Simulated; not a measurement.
**Geometry relaxation, with input and output: AlNH$_{4}$O**

System: AlNH$_{4}$O.
Method: RKS PBE/6-31G*.

The input holds or restrains some coordinates. It belongs to a series of runs on one base structure; here: pulled along the bonds that form and break, towards end B.

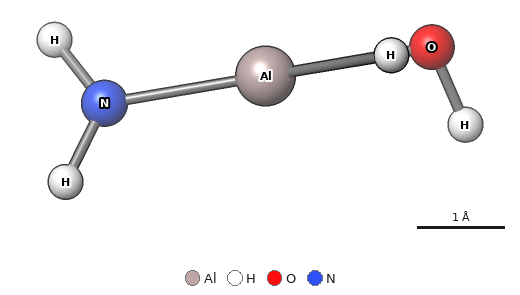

*The input geometry (ball-and-stick view, seen at a tilt). Sticks mark near contacts.*

Bond lengths as drawn: Al–H 1.76 Å, Al–N 1.92 Å, Al–O 1.98 Å, H–N 1.06 Å and H–O 1.01 Å.

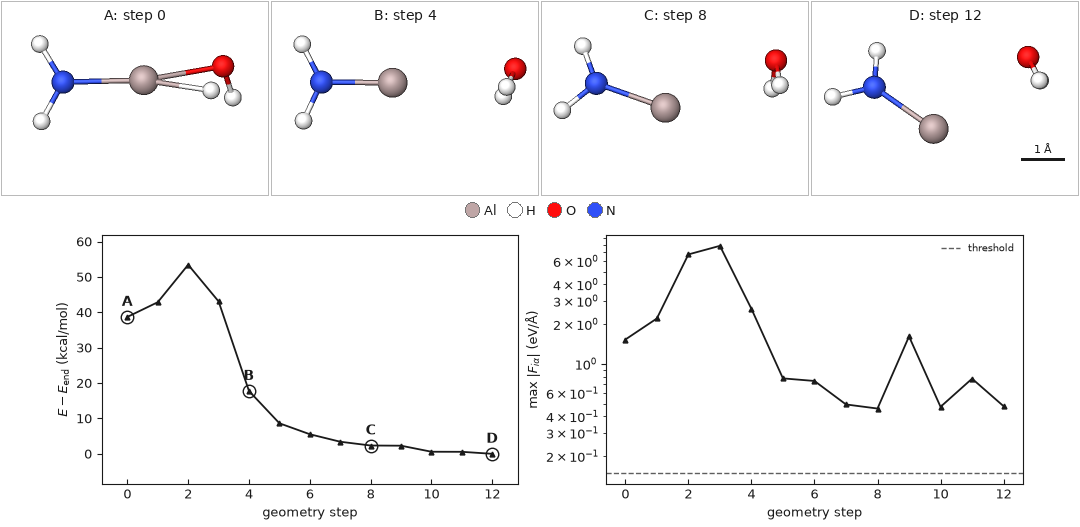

*Frames of the restrained relaxation (ball-and-stick view, seen at a tilt) above the curves, on which the letters mark them (the first geometry is step 0 here and step 1 in the log).*

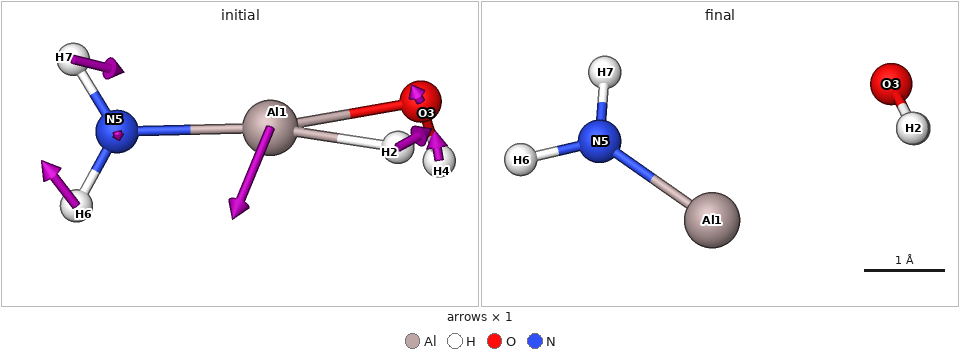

*Before (left) and after (right) the restrained relaxation, at one scale (ball-and-stick view, seen at a tilt). The pink arrows give the displacements, at true length.*

After 12 geometry steps the energy has fallen by 38.7 kcal/mol. Largest force component: 1.5 eV/Å at the start, 0.48 eV/Å at the end. The largest move after the best rigid fit is that of Al1, 1.36 Å. Largest moves by element: Al 1.36 Å, H 0.81 Å, O 0.27 Å, N 0.13 Å. Distances before and after: Al1–H2 1.760 → 2.764 Å, Al1–O3 1.980 → 2.972 Å, H2–O3 1.380 → 0.993 Å, Al1–N5 1.920 → 1.824 Å. New bonds form: H2–O3 (1.38 → 0.99 Å). Bonds break: Al1–H2 (1.76 → 2.76 Å), Al1–O3 (1.98 → 2.97 Å). Among the angles that change: H6–N5–H7 120.0° → 109.2°, Al1–N5–H7 120.0° → 125.8°, Al1–N5–H6 120.0° → 125.0°. (Atoms are counted from 1 in the order of the input.)

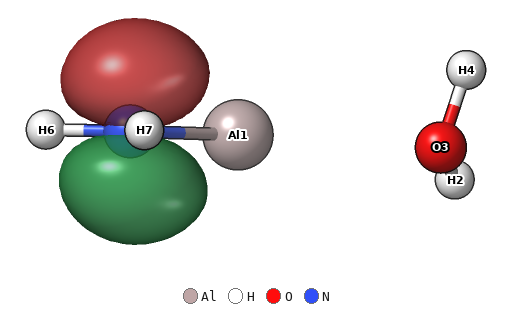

*One frontier orbital at ±0.2 Å⁻³ᐟ² (green and red are the two phases), seen from the side.*

The HOMO−1, at −5.49 eV.

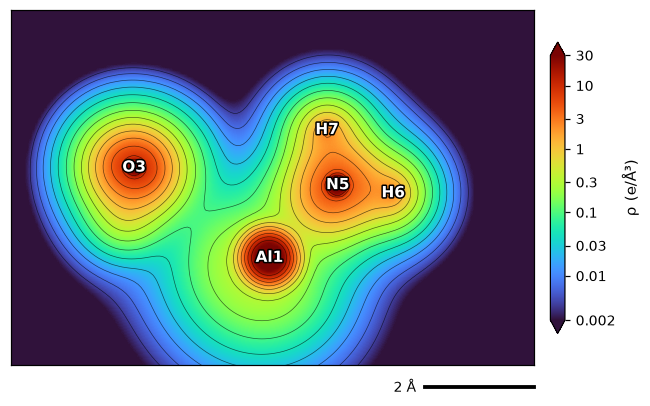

*Electron density on the plane of atoms H6, N5 and H7.*

Al–N (1.82 Å): ρ is about 0.73 e/Å³ halfway.

The input and output of the run follow.

The input
```yaml
crystal:
  periodic: [false, false, false]
  atoms:
    - { symbol: Al, position_ang: [0.0, 0.0, 0.0] }
    - { symbol: H, position_ang: [1.0658, 0.0, 1.4006] }
    - { symbol: O, position_ang: [1.9504, 0.0, 0.3409] }
    - { symbol: H, position_ang: [2.2503, -0.9519, 0.186] }
    - { symbol: "N", position_ang: [-1.6627, 0.0, -0.96] }
    - { symbol: H, position_ang: [-2.3316, -0.8164, -0.8614] }
    - { symbol: H, position_ang: [-1.9118, 0.8164, -1.5886] }
basis:
  gaussian: { orbitals: "6-31G*" }
hamiltonian:
  xc: pbe
relax:
  f_tol: 0.15
  max_steps: 25
  restrain:
    - { distance: [1, 2], at: 1.01, k: 30.0 }
    - { distance: [0, 1], at: 2.76, k: 30.0 }
    - { distance: [0, 2], at: 2.98, k: 30.0 }
output:
  orbitals: {}
```

Command:
```bash
dft run input.yaml --threads 1 --pin off --max-ram 2048MiB --backend cpu --events-out ev --progress --plain --runs-dir out
```

What the program printed
```
The last accepted step is kept in [file] (removed where the run ends without a failure and the disk answers)
Engine: dft, aarch64-unknown-linux-gnu
Functional definition: PBE
  parameter kappa = 0.804
  parameter beta = 0.06672455060314922
  exchange = pbe_x(kappa = kappa, mu = beta*pi^2/3)
  correlation = pbe_c(beta = beta)
703 factors; their error is unknown
mean field evaluation 1: about -10174.8673 eV, gradient 8.4e1 eV
mean field evaluation 2: about -10073.6115 eV, gradient 1.9e2 eV
mean field evaluation 4: about -10185.8910 eV, gradient 3.7e1 eV
mean field evaluation 8: about -10189.0119 eV, gradient 9.8e-2 eV
mean field evaluation 16: about -10188.9857 eV, gradient 8.8e-5 eV
mean field -10188.98572005 eV, -374.4383188693 hartree, gradient 1.8e-5 eV, S^2 0.000000; 0 other end points of the search recorded, 0 dependent functions left out
the calculation of the forces begins
reference -10188.98575861 eV, -374.4383202863 hartree; 16, 16 occupied and 41, 41 virtual orbitals, 703 factors
relax step   1: F+E_penalty+E_count = -10188.98572005 eV  Δ(F+E_penalty+E_count) = +0.000e0 eV  max|allowed force component| = 1.530e0 eV/Å  E_restraint = 32.05872733 eV  max|allowed force component, restraints' pulls added| = 4.892e1 eV/Å  Δτ_max = 0.0000 Å  (28 SCF iters, accepted)
  distance H 1 - O 2 = 1.3804 Å
  distance Al 0 - H 1 = 1.7600 Å
  distance Al 0 - O 2 = 1.9800 Å
these checks for a lower state are left out or cut short: starts, cluster_reference, orbital_swaps, neighbouring_geometries, increment
703 factors; their error is unknown
mean field -10188.80507018 eV, -374.4316801090 hartree, gradient 1.1e-5 eV, S^2 0.000000; 0 other end points of the search recorded, 0 dependent functions left out
[... from here on the field's lines of each further geometry are left out, up to the last ...]
relax step   2: F+E_penalty+E_count = -10188.80507018 eV  Δ(F+E_penalty+E_count) = +1.806e-1 eV  max|allowed force component| = 2.210e0 eV/Å  E_restraint = 17.54781092 eV  max|allowed force component, restraints' pulls added| = 3.399e1 eV/Å  Δτ_max = 0.1910 Å  (36 SCF iters, accepted)
relax step   3: F+E_penalty+E_count = -10188.34601316 eV  Δ(F+E_penalty+E_count) = +4.591e-1 eV  max|allowed force component| = 6.754e0 eV/Å  E_restraint = 6.48542904 eV  max|allowed force component, restraints' pulls added| = 1.554e1 eV/Å  Δτ_max = 0.1952 Å  (36 SCF iters, accepted)
relax step   4: F+E_penalty+E_count = -10188.79490170 eV  Δ(F+E_penalty+E_count) = -4.489e-1 eV  max|allowed force component| = 7.844e0 eV/Å  E_restraint = 1.04937020 eV  max|allowed force component, restraints' pulls added| = 6.032e0 eV/Å  Δτ_max = 0.1997 Å  (34 SCF iters, accepted)
relax step   5: F+E_penalty+E_count = -10189.89350245 eV  Δ(F+E_penalty+E_count) = -1.099e0 eV  max|allowed force component| = 2.616e0 eV/Å  E_restraint = 0.02150482 eV  max|allowed force component, restraints' pulls added| = 1.660e0 eV/Å  Δτ_max = 0.1948 Å  (28 SCF iters, accepted)
relax step   6: F+E_penalty+E_count = -10190.28911029 eV  Δ(F+E_penalty+E_count) = -3.956e-1 eV  max|allowed force component| = 7.776e-1 eV/Å  E_restraint = 0.01373965 eV  max|allowed force component, restraints' pulls added| = 1.180e0 eV/Å  Δτ_max = 0.1944 Å  (29 SCF iters, accepted)
relax step   7: F+E_penalty+E_count = -10190.42341717 eV  Δ(F+E_penalty+E_count) = -1.343e-1 eV  max|allowed force component| = 7.433e-1 eV/Å  E_restraint = 0.02810660 eV  max|allowed force component, restraints' pulls added| = 1.352e0 eV/Å  Δτ_max = 0.1999 Å  (33 SCF iters, accepted)
relax step   8: F+E_penalty+E_count = -10190.51531756 eV  Δ(F+E_penalty+E_count) = -9.190e-2 eV  max|allowed force component| = 4.936e-1 eV/Å  E_restraint = 0.00923858 eV  max|allowed force component, restraints' pulls added| = 6.428e-1 eV/Å  Δτ_max = 0.1998 Å  (29 SCF iters, accepted)
relax step   9: F+E_penalty+E_count = -10190.56164339 eV  Δ(F+E_penalty+E_count) = -4.633e-2 eV  max|allowed force component| = 4.596e-1 eV/Å  E_restraint = 0.00712583 eV  max|allowed force component, restraints' pulls added| = 5.275e-1 eV/Å  Δτ_max = 0.1999 Å  (27 SCF iters, accepted)
relax step  10: F+E_penalty+E_count = -10190.56395418 eV  Δ(F+E_penalty+E_count) = -2.311e-3 eV  max|allowed force component| = 1.616e0 eV/Å  E_restraint = 0.00624142 eV  max|allowed force component, restraints' pulls added| = 1.560e0 eV/Å  Δτ_max = 0.1970 Å  (33 SCF iters, accepted)
relax step  11: F+E_penalty+E_count = -10190.63802297 eV  Δ(F+E_penalty+E_count) = -7.407e-2 eV  max|allowed force component| = 4.735e-1 eV/Å  E_restraint = 0.00413464 eV  max|allowed force component, restraints' pulls added| = 1.596e-1 eV/Å  Δτ_max = 0.1991 Å  (27 SCF iters, accepted)
relax step  12: F+E_penalty+E_count = -10190.63887396 eV  Δ(F+E_penalty+E_count) = -8.510e-4 eV  max|allowed force component| = 7.738e-1 eV/Å  E_restraint = 0.00487643 eV  max|allowed force component, restraints' pulls added| = 7.303e-1 eV/Å  Δτ_max = 0.1967 Å  (28 SCF iters, accepted)
the calculation of the forces begins
reference -10190.66365974 eV, -374.4999820154 hartree; 16, 16 occupied and 41, 41 virtual orbitals, 703 factors
relax step  13: F+E_penalty+E_count = -10190.66362529 eV  Δ(F+E_penalty+E_count) = -2.475e-2 eV  max|allowed force component| = 4.787e-1 eV/Å  E_restraint = 0.00525898 eV  max|allowed force component, restraints' pulls added| = 9.047e-2 eV/Å  Δτ_max = 0.1111 Å  (27 SCF iters, accepted)
  distance H 1 - O 2 = 0.9934 Å
  distance Al 0 - H 1 = 2.7638 Å
  distance Al 0 - O 2 = 2.9723 Å
703 factors; their error is unknown
mean field -10190.66362529 eV, -374.4999807494 hartree, gradient 1.1e-5 eV, S^2 0.000000; 1 other end points of the search recorded, 0 dependent functions left out
the calculation of the forces begins
reference -10190.66365974 eV, -374.4999820154 hartree; 16, 16 occupied and 41, 41 virtual orbitals, 703 factors
Total energy: -10190.66365974 eV, -374.4999820154 hartree
Atom 0 at    -0.939678    -0.741610     0.627506 Å, force     0.145743     0.064062    -0.054412 eV/Å
Atom 1 at     1.630714     0.055140     1.257664 Å, force     0.199485     0.102703    -0.450081 eV/Å
Atom 2 at     1.862263     0.195180     0.301856 Å, force    -0.384493    -0.164587     0.478745 eV/Å
Atom 3 at     2.266383    -0.664186     0.058402 Å, force    -0.011880     0.004944     0.000586 eV/Å
Atom 4 at    -1.661369    -0.074635    -0.909163 Å, force     0.090472     0.002603    -0.019296 eV/Å
Atom 5 at    -2.646813    -0.150479    -1.176225 Å, force    -0.011198     0.000144    -0.007871 eV/Å
Atom 6 at    -1.151099     0.428691    -1.642540 Å, force    -0.028131    -0.009868     0.052329 eV/Å
Dipole moment:     0.109554    -0.101018    -0.173300 e Å
```

Trajectory as extended XYZ (Å, eV, eV/Å), 13 frames, from step=1 to step=13
```
7
Properties=species:S:1:pos:R:3:forces:R:3 step=1 energy=-10188.98572
Al    0.0000    0.0000    0.0000   -1.1952  -0.0017   0.1993
H     1.0658    0.0000    1.4006   -0.0540  -0.2368   0.0429
O     1.9504    0.0000    0.3409   -0.3434  -0.3808  -0.9340
H     2.2503   -0.9519    0.1860   -0.0559   0.5029   0.2886
N    -1.6627    0.0000   -0.9600    1.2229   0.2377   0.3316
H    -2.3316   -0.8164   -0.8614    0.6241   1.4091  -0.5130
H    -1.9118    0.8164   -1.5886   -0.1985  -1.5304   0.5846
7
Properties=species:S:1:pos:R:3:forces:R:3 step=2 energy=-10188.80507
Al   -0.1629    0.0006   -0.0996    1.7023  -0.0911   2.0024
H     1.1787   -0.0015    1.4534    1.2458  -0.4450  -2.2101
O     2.0147    0.0000    0.3992   -1.4632   0.1145   0.9164
H     2.2523   -0.9518    0.1877   -0.1714   0.2617   0.5666
N    -1.6767    0.0010   -0.9704   -0.9467   0.1779  -0.9302
H    -2.3308   -0.8102   -0.8649    0.1611   1.0659  -0.5547
H    -1.9149    0.8100   -1.5879   -0.5279  -1.0839   0.2096
7
Properties=species:S:1:pos:R:3:forces:R:3 step=3 energy=-10188.34601
Al   -0.3359   -0.0004   -0.1900    6.7540  -0.2069   4.7258
H     1.3225   -0.0077    1.4605    2.5259  -0.6378  -3.4636
O     2.0905    0.0027    0.5030   -1.6615  -0.0838   2.3212
H     2.2484   -0.9489    0.1958   -0.5042   0.7245   0.9535
N    -1.7054    0.0018   -0.9901   -5.6630   0.1268  -3.6016
H    -2.3358   -0.8046   -0.8710   -0.4969   0.5875  -0.6305
H    -1.9240    0.8051   -1.5907   -0.9544  -0.5104  -0.3047
7
Properties=species:S:1:pos:R:3:forces:R:3 step=4 energy=-10188.79490
Al   -0.4498   -0.0048   -0.2345    7.8442  -0.2847   5.2112
H     1.5209   -0.0245    1.4459    1.4460  -0.5868  -2.0173
O     2.1896    0.0006    0.6408   -0.4788  -0.6728   0.8836
H     2.2326   -0.9290    0.2218   -0.4850   1.3105   1.1794
N    -1.7892    0.0019   -1.0440   -5.5637   0.1385  -3.5880
H    -2.3768   -0.8027   -0.8959   -1.3361  -0.0856  -0.7091
H    -1.9668    0.8065   -1.6166   -1.4266   0.1808  -0.9598
7
Properties=species:S:1:pos:R:3:forces:R:3 step=5 energy=-10189.89350
Al   -0.4743   -0.0181   -0.1823    2.6165  -0.2395   2.0499
H     1.7126   -0.0479    1.4720    0.0408  -0.1890  -0.2172
O     2.3457   -0.0228    0.7215    0.4940   0.5604   0.2238
H     2.2202   -0.8764    0.2742   -0.1778  -0.3198   0.0319
N    -1.8863   -0.0033   -1.1195   -0.5774   0.1575  -0.6649
H    -2.4915   -0.7975   -0.9665   -1.1473   0.0909  -0.7049
H    -2.0659    0.8141   -1.6820   -1.2487  -0.0604  -0.7186
7
Properties=species:S:1:pos:R:3:forces:R:3 step=6 energy=-10190.28911
Al   -0.5173   -0.0943   -0.0087    0.1052  -0.2125   0.3963
H     1.8080   -0.0336    1.5001    0.5147  -0.0636  -0.7776
O     2.4033    0.0046    0.6962   -0.2383   0.1841   0.6650
H     2.2598   -0.8723    0.2860   -0.0458  -0.0686   0.0917
N    -1.9033   -0.0171   -1.1632    0.7466  -0.1569   0.5803
H    -2.6144   -0.7522   -1.0665   -0.3217   0.5557  -0.5691
H    -2.0756    0.8129   -1.7264   -0.7608  -0.2382  -0.3865
7
Properties=species:S:1:pos:R:3:forces:R:3 step=7 energy=-10190.42342
Al   -0.5999   -0.1228    0.1712   -0.3170  -0.1261   0.0706
H     1.8519   -0.0584    1.4882    0.4458   0.1271  -0.7433
O     2.3740    0.0429    0.6396   -0.3715  -0.2317   0.6238
H     2.3291   -0.8726    0.2817    0.0438   0.1563   0.0540
N    -1.9342    0.0241   -1.0786    0.0660   0.0243  -0.1589
H    -2.6496   -0.7276   -1.1776    0.3531   0.6923  -0.1709
H    -2.0110    0.7625   -1.8069   -0.2203  -0.6422   0.3247
7
Properties=species:S:1:pos:R:3:forces:R:3 step=8 energy=-10190.51532
Al   -0.6708   -0.2711    0.2848   -0.1362  -0.1052   0.1181
H     1.8319   -0.0519    1.4550    0.2647   0.1378  -0.4936
O     2.2882    0.0898    0.5826   -0.2841  -0.1412   0.4315
H     2.3505   -0.8324    0.2524    0.0371   0.0532  -0.0167
N    -1.8679    0.0115   -1.0653   -0.0025  -0.0032  -0.0870
H    -2.6873   -0.6004   -1.1710    0.0551   0.0503   0.0365
H    -1.8843    0.7027   -1.8211    0.0660   0.0083   0.0111
7
Properties=species:S:1:pos:R:3:forces:R:3 step=9 energy=-10190.56164
Al   -0.7383   -0.3740    0.4018   -0.0717  -0.0362   0.0424
H     1.8133   -0.0653    1.4350    0.2360   0.1413  -0.4596
O     2.2059    0.1329    0.5436   -0.3537  -0.1821   0.3659
H     2.2654   -0.7674    0.1560    0.0616   0.0591   0.0224
N    -1.8025   -0.0022   -1.0371   -0.0603  -0.0559  -0.0767
H    -2.6887   -0.5156   -1.1521    0.1325   0.1065   0.0173
H    -1.6948    0.6397   -1.8298    0.0556  -0.0326   0.0882
7
Properties=species:S:1:pos:R:3:forces:R:3 step=10 energy=-10190.56395
Al   -0.8654   -0.4495    0.5320    0.0792   0.0241  -0.1536
H     1.7505   -0.0700    1.3708    0.1669   0.2774  -0.4556
O     2.0562    0.1668    0.4528    0.1019  -1.6157   0.1154
H     2.3793   -0.7443    0.1376   -0.4485   1.3408   0.3104
N    -1.7174   -0.0681   -1.0481   -0.6104  -0.0279  -0.0016
H    -2.7015   -0.4127   -1.1367    0.7031   0.2747  -0.0459
H    -1.5414    0.6260   -1.7909    0.0077  -0.2734   0.2309
7
Properties=species:S:1:pos:R:3:forces:R:3 step=11 energy=-10190.63802
Al   -0.8650   -0.5951    0.5416    0.1014   0.0142  -0.0023
H     1.7158   -0.0170    1.3425    0.2082   0.1302  -0.4735
O     2.0049    0.1819    0.4123   -0.3733  -0.2058   0.4364
H     2.3039   -0.6990    0.0994   -0.0063   0.0511   0.0141
N    -1.7197   -0.0591   -0.9794    0.1119   0.1082  -0.0960
H    -2.7051   -0.2879   -1.1459    0.0044   0.0181  -0.0382
H    -1.3745    0.5242   -1.7529   -0.0462  -0.1160   0.1596
7
Properties=species:S:1:pos:R:3:forces:R:3 step=12 energy=-10190.63887
Al   -0.9670   -0.6769    0.6567    0.1246   0.1359  -0.2254
H     1.6485    0.0169    1.2616    0.1836   0.2054  -0.5751
O     1.8685    0.1747    0.3016   -0.0645  -0.7738   0.5690
H     2.3367   -0.6724    0.0716   -0.3299   0.5362   0.0507
N    -1.6801   -0.0322   -0.9047   -0.0163   0.0385  -0.3617
H    -2.6431   -0.2568   -1.2081    0.3441   0.1380   0.0945
H    -1.2031    0.4949   -1.6611   -0.2415  -0.2802   0.4481
7
Properties=species:S:1:pos:R:3:forces:R:3 step=13 energy=-10190.66362
Al   -0.9397   -0.7416    0.6275    0.1457   0.0641  -0.0544
H     1.6307    0.0551    1.2577    0.1995   0.1027  -0.4501
O     1.8623    0.1952    0.3019   -0.3845  -0.1646   0.4787
H     2.2664   -0.6642    0.0584   -0.0119   0.0049   0.0006
N    -1.6614   -0.0746   -0.9092    0.0905   0.0026  -0.0193
H    -2.6468   -0.1505   -1.1762   -0.0112   0.0001  -0.0079
H    -1.1511    0.4287   -1.6425   -0.0281  -0.0099   0.0523
```

Key numbers

| quantity | value |
| --- | --- |
| outcome | converged under the restraints of the input |
| total energy | −10190.6637 eV |
| mean-field energy | −10190.6637 eV |
| largest force (length of the vector) at the end, held atoms and coordinates included | 0.636 eV/Å |
| hardware | 1 thread of Arm Neoverse V1, 24 GiB of memory available, shared host |
| wall time | 24 s |
| peak memory | 0.12 GiB |
